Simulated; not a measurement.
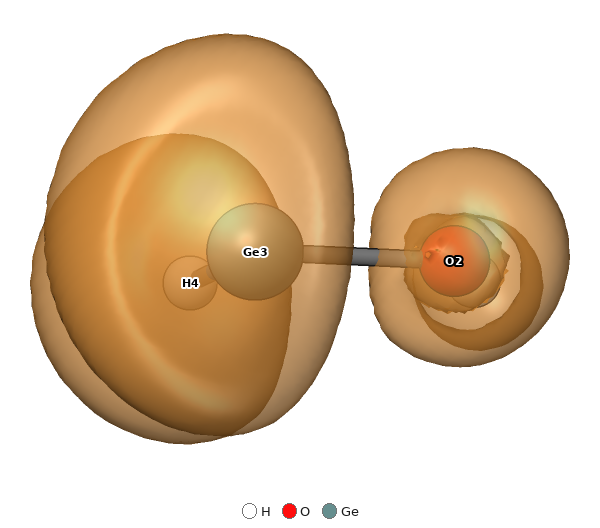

Figure. GeH2O. Isosurface of the ELF at 0.75 (orange), seen from one side. Only the valence region is drawn (cores and ρ < 0.01 e/Å³ removed).

The product side of a reaction path; geometry: PBE0-D4/def2-TZVP.

Computed with an electronic-structure code, RKS PBE0-D4/def2-TZVPP.

Identify the bonds, lone pairs and shells in this picture.

At this value the surface marks out one region around a hydrogen nucleus, one lobe on Ge, pointing away from the bonds (lone pairs) and one joined region spread over several atoms (H, O), in which their bonds and any lone pairs are merged.

Values along some short contacts:
Ge–O (1.79 Å): the ELF peaks at about 0.85 in the valence shell of O, 0.6 Å from its nucleus, and is about 0.30 at the midpoint. O–H (0.96 Å): the ELF climbs to about 1 towards the hydrogen, as it does in any bond to H: an ordinary covalent bond to hydrogen.

The PBE0-D4/def2-TZVPP run behind this (4 atoms in its input) took 0.8 s (wall time) on 2 threads of Arm Neoverse V1. The command was `dft run in.yaml --threads 2 --pin off --events-out ev --progress --plain --max-ram 4352MiB`. The host was shared with other jobs. The program was a development build.
